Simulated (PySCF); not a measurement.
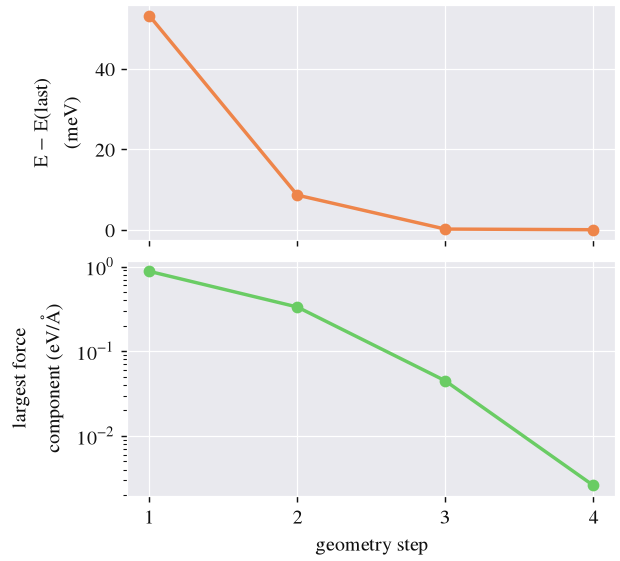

History of a geometry optimisation. The start has point group D∞h, which is kept. A held symmetry can leave a saddle point.

System: ClPt₂ molecule (charge +1).
Method: PySCF, RKS-based PBE0, Cl def2-TZVP, Pt def2-TZVP with ECP60; non-relativistic Hamiltonian with scalar-relativistic core potentials; density fitting.

> How did the optimisation end?

The optimisation met its thresholds at geometry 4, counting the start as the first. The energy fell by about 53 meV from the first step to the last. The largest force component goes from about 0.88 eV/Å at the start to 2.6 × 10⁻³ eV/Å at the end.

The PySCF run behind this (3 atoms in its input) took 6.4 s of wall time on 4 threads (processor not recorded).
